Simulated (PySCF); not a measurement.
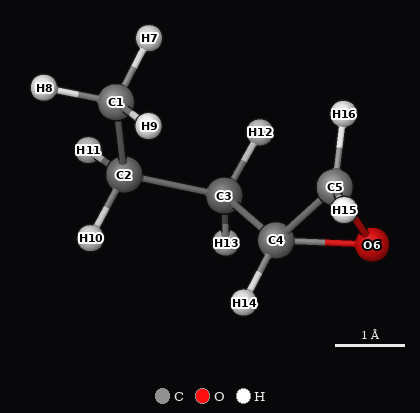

*The structure as given in the input (ball-and-stick view, seen at a tilt; atoms are numbered from 1 in the order of the input).*

Bond lengths as drawn: C–C 1.46 to 1.53 Å, C–H 1.08 to 1.09 Å and C–O 1.40 Å.

# Spin–spin coupling calculation, with input and output: C$_{5}$H$_{10}$O

The run: spin–spin coupling calculation of C$_{5}$H$_{10}$O (1,2-epoxypentane). Method and program: PBE0/def2-TZVP indirect spin-spin coupling, non-relativistic, gas phase (PySCF 2.14.0).

The geometry comes from this level: GFN2-xTB. It belongs to a series of runs on one base structure; here: PBE0/def2-TZVP; guess sap; damp 0.1. Figures and captions count atoms from 1; the log counts them from 0 in places.

Input:
```
{"job": {"kind": "j", "xc": "PBE0", "basis": "def2-TZVP", "scf": {"guess": "sap", "damp": 0.1}}, "charge": 0, "multiplicity": 1}
C      1.479425     0.990393     0.107014
C      0.864542     0.306986    -1.108558
C     -0.076294    -0.837801    -0.729714
C     -1.298823    -0.343066     0.008047
C     -1.387065    -0.364824     1.469439
O     -2.091083    -1.279163     0.679292
H      2.035346     0.273774     0.707006
H      2.164160     1.774332    -0.207101
H      0.708397     1.436861     0.729430
H      0.313831     1.042368    -1.699591
H      1.662228    -0.092740    -1.737494
H      0.447630    -1.566053    -0.107567
H     -0.406923    -1.350560    -1.636436
H     -1.862509     0.426579    -0.518189
H     -1.992313     0.371468     1.987087
H     -0.568147    -0.779611     2.045925
```

The first line tells a small driver script what to run in PySCF; the rest is the geometry in Å.

Hardware: 1 CPU thread, shared host.

Launched with:
```bash
OMP_NUM_THREADS=1 python <driver script> task.json out
```

Log:
```
damping 0.10 in the first 6 cycles
final grid: 120968 points
cycle   1  E = -256.7169376148  dE =  1.132e+01  |g| = 5.994e+00  |ddm| = 2.391e+02
cycle   2  E = -230.7828972839  dE =  2.593e+01  |g| = 1.184e+01  |ddm| = 2.382e+02
cycle   3  E = -145.5530032420  dE =  8.523e+01  |g| = 1.700e+01  |ddm| = 2.334e+02
cycle   4  E = -155.8105265311  dE = -1.026e+01  |g| = 1.525e+01  |ddm| = 2.342e+02
cycle   5  E = -86.8659017923  dE =  6.894e+01  |g| = 2.059e+01  |ddm| = 2.115e+01
cycle   6  E = -45.8493446954  dE =  4.102e+01  |g| = 2.255e+01  |ddm| = 7.833e+01
cycle   7  E = 2.9227356948  dE =  4.877e+01  |g| = 2.505e+01  |ddm| = 8.617e+01
cycle   8  E = -220.4368976929  dE = -2.234e+02  |g| = 1.065e+01  |ddm| = 2.493e+02
cycle   9  E = -235.3605282555  dE = -1.492e+01  |g| = 9.303e+00  |ddm| = 2.480e+02
cycle  10  E = -260.8239534327  dE = -2.546e+01  |g| = 5.049e+00  |ddm| = 1.291e+01
cycle  11  E = -246.5140207649  dE =  1.431e+01  |g| = 7.304e+00  |ddm| = 7.892e+01
cycle  12  E = -270.7216877501  dE = -2.421e+01  |g| = 1.875e+00  |ddm| = 7.913e+01
cycle  13  E = -271.1934441935  dE = -4.718e-01  |g| = 1.148e+00  |ddm| = 2.957e+00
cycle  14  E = -271.4769485129  dE = -2.835e-01  |g| = 3.526e-01  |ddm| = 1.606e+00
cycle  15  E = -271.5055440083  dE = -2.860e-02  |g| = 2.118e-01  |ddm| = 5.701e-01
cycle  16  E = -271.5136011452  dE = -8.057e-03  |g| = 6.414e-02  |ddm| = 2.164e-01
cycle  17  E = -271.5146136660  dE = -1.013e-03  |g| = 1.438e-02  |ddm| = 8.541e-02
cycle  18  E = -271.5146642094  dE = -5.054e-05  |g| = 5.253e-03  |ddm| = 2.209e-02
cycle  19  E = -271.5146707975  dE = -6.588e-06  |g| = 1.034e-03  |ddm| = 5.796e-03
cycle  20  E = -271.5146710621  dE = -2.645e-07  |g| = 1.707e-04  |ddm| = 1.277e-03
cycle  21  E = -271.5146710678  dE = -5.713e-09  |g| = 6.707e-05  |ddm| = 1.948e-04
cycle  22  E = -271.5146710687  dE = -9.187e-10  |g| = 1.983e-05  |ddm| = 6.275e-05
converged SCF energy = -271.5146710687

Indirect spin-spin couplings (Hz)
  i      j    bonds     total        FC       PSO       DSO        SD
  0 C    1 C    1     30.389    30.400    -0.189     0.178         -
  0 C    2 C    2     -1.153    -0.989    -0.177     0.012         -
  0 C    3 C    3      1.402     1.435    -0.073     0.040         -
  0 C    5 O    4      0.286     0.276    -0.022     0.032         -
  0 C    6 H    1    117.411   115.321     1.411     0.679         -
  0 C    7 H    1    117.371   115.303     1.438     0.630         -
  0 C    8 H    1    118.316   116.259     1.349     0.708         -
  0 C    9 H    2     -3.269    -3.269     0.186    -0.187         -
  0 C   10 H    2     -4.025    -3.993     0.171    -0.203         -
  0 C   11 H    3      3.202     3.172    -0.016     0.046         -
  0 C   12 H    3      9.004     9.137     0.303    -0.436         -
  1 C    2 C    1     30.269    30.390    -0.339     0.217         -
  1 C    3 C    2      1.029     1.137    -0.167     0.058         -
  1 C    4 C    3      0.025     0.040     0.004    -0.019         -
  1 C    5 O    3     -0.581    -0.743     0.120     0.042         -
  1 C    6 H    2     -4.332    -4.361     0.193    -0.165         -
  1 C    7 H    2     -3.548    -3.542     0.182    -0.188         -
  1 C    8 H    2     -4.562    -4.578     0.160    -0.144         -
  1 C    9 H    1    118.243   116.191     1.172     0.880         -
  1 C   10 H    1    120.793   118.782     1.164     0.847         -
  1 C   11 H    2     -3.945    -3.981     0.128    -0.092         -
  1 C   12 H    2     -3.775    -3.771     0.105    -0.109         -
  1 C   13 H    3      1.161     1.148    -0.070     0.082         -
  1 C   14 H    4      0.166     0.219     0.158    -0.211         -
  2 C    3 C    1     42.807    43.519    -0.991     0.279         -
  2 C    4 C    2     -0.653    -0.521    -0.118    -0.014         -
  2 C    5 O    2     -2.293    -2.512     0.209     0.010         -
  2 C    6 H    3      2.808     2.794    -0.049     0.063         -
  2 C    7 H    3      9.946    10.080     0.272    -0.406         -
  2 C    8 H    3      1.758     1.794    -0.065     0.029         -
  2 C    9 H    2     -3.832    -3.877     0.124    -0.079         -
  2 C   10 H    2     -3.457    -3.431     0.059    -0.086         -
  2 C   11 H    1    120.817   118.813     1.005     1.000         -
  2 C   12 H    1    118.955   116.909     1.109     0.936         -
  2 C   13 H    2      6.567     6.665     0.025    -0.123         -
  2 C   14 H    3      0.487     0.612     0.312    -0.437         -
  2 C   15 H    3      1.611     1.630    -0.086     0.068         -
  3 C    4 C    1     25.402    25.898    -0.734     0.237         -
  3 C    5 O    1     30.505    30.114     0.504    -0.113         -
  3 C    6 H    4     -0.189    -0.179     0.001    -0.011         -
  3 C    7 H    4     -0.291    -0.242     0.159    -0.208         -
  3 C    9 H    3      4.192     4.130    -0.160     0.222         -
  3 C   10 H    3     12.511    12.577     0.261    -0.327         -
  3 C   11 H    2     -6.807    -6.830    -0.021     0.044         -
  3 C   12 H    2     -6.467    -6.379    -0.152     0.064         -
  3 C   13 H    1    161.634   160.328     0.058     1.248         -
  3 C   14 H    2     -1.692    -1.690     0.308    -0.310         -
  3 C   15 H    2     -2.249    -2.283     0.313    -0.279         -
  4 C    5 O    1     29.070    29.302    -0.137    -0.095         -
  4 C    8 H    5      0.675     0.606    -0.353     0.422         -
  4 C   10 H    4     -0.303    -0.233     0.233    -0.304         -
  4 C   11 H    3      3.579     3.522    -0.042     0.098         -
  4 C   12 H    3      8.096     8.275     0.292    -0.472         -
  4 C   13 H    2     -1.073    -1.065     0.293    -0.302         -
  4 C   14 H    1    161.482   160.256     0.255     0.971         -
  4 C   15 H    1    163.523   162.309     0.200     1.015         -
  5 O    9 H    4      0.251     0.149    -0.054     0.156         -
  5 O   10 H    4     -0.325    -0.415    -0.094     0.184         -
  5 O   11 H    3     -0.959    -0.850    -0.102    -0.006         -
  5 O   12 H    3      0.060     0.095    -0.081     0.047         -
  5 O   13 H    2     -6.340    -5.731    -0.801     0.192         -
  5 O   14 H    2     -5.635    -4.853    -1.013     0.231         -
  5 O   15 H    2     -5.692    -4.943    -0.967     0.217         -
  6 H    7 H    2    -12.704   -12.489     2.411    -2.626         -
  6 H    8 H    2    -11.863   -11.688     2.237    -2.412         -
  6 H    9 H    3     12.078    12.717     2.187    -2.826         -
  6 H   10 H    3      3.274     3.351     0.455    -0.532         -
  6 H   12 H    4     -0.556    -0.260     1.146    -1.441         -
  6 H   13 H    5     -0.228    -0.005     0.925    -1.147         -
  6 H   15 H    6      0.276     0.043    -1.032     1.265         -
  7 H    8 H    2    -12.525   -12.319     2.357    -2.562         -
  7 H    9 H    3      2.789     2.854     0.427    -0.491         -
  7 H   10 H    3      3.560     3.621     0.404    -0.464         -
  7 H   11 H    4     -0.587    -0.275     1.136    -1.447         -
  7 H   12 H    4      0.868     1.182     1.362    -1.677         -
  7 H   13 H    5     -0.174    -0.013     0.644    -0.805         -
  7 H   14 H    6     -0.171    -0.015     0.623    -0.779         -
  8 H    9 H    3      3.707     3.750     0.303    -0.347         -
  8 H   10 H    3     12.826    13.469     2.170    -2.812         -
  8 H   11 H    4     -0.379    -0.284     0.344    -0.438         -
  8 H   12 H    4     -0.864    -0.513     1.300    -1.651         -
  8 H   15 H    6      0.309     0.079    -1.001     1.231         -
  9 H   10 H    2    -12.360   -12.260     2.078    -2.178         -
  9 H   11 H    3     11.102    11.698     2.111    -2.707         -
  9 H   12 H    3      2.430     2.451     0.347    -0.368         -
  9 H   15 H    5     -0.218    -0.006     0.817    -1.030         -
 10 H   11 H    3      2.564     2.602     0.334    -0.371         -
 10 H   12 H    3      4.309     4.273     0.128    -0.092         -
 10 H   13 H    4     -0.672    -0.399     1.112    -1.385         -
 10 H   14 H    5     -0.274    -0.006     1.087    -1.355         -
 11 H   12 H    2    -12.121   -12.073     1.858    -1.906         -
 11 H   13 H    3      7.893     8.513     2.122    -2.741         -
 11 H   14 H    4     -0.422    -0.084     1.333    -1.671         -
 12 H   13 H    3      2.279     2.328     0.401    -0.450         -
 12 H   14 H    4      0.652     1.044     1.555    -1.946         -
 12 H   15 H    4     -0.890    -0.575     1.168    -1.483         -
 13 H   14 H    3      2.617     2.648     0.221    -0.253         -
 13 H   15 H    3      0.763     1.380     2.321    -2.938         -
 14 H   15 H    2      4.397     4.813     2.445    -2.861         -
```

Results in brief:

- outcome: converged
- total energy: −271.514671 hartree
- HOMO: −7.75 eV
- LUMO: 1.17 eV
- dipole moment: 1.87 D
- wall time: 63 s
- peak memory: 0.92 GiB

Notes:

Settings chosen away from the usual ones: PBE0/def2-TZVP; guess sap; damp 0.1.

Hardware: one thread of Arm Neoverse V1. The machine was shared with other jobs.
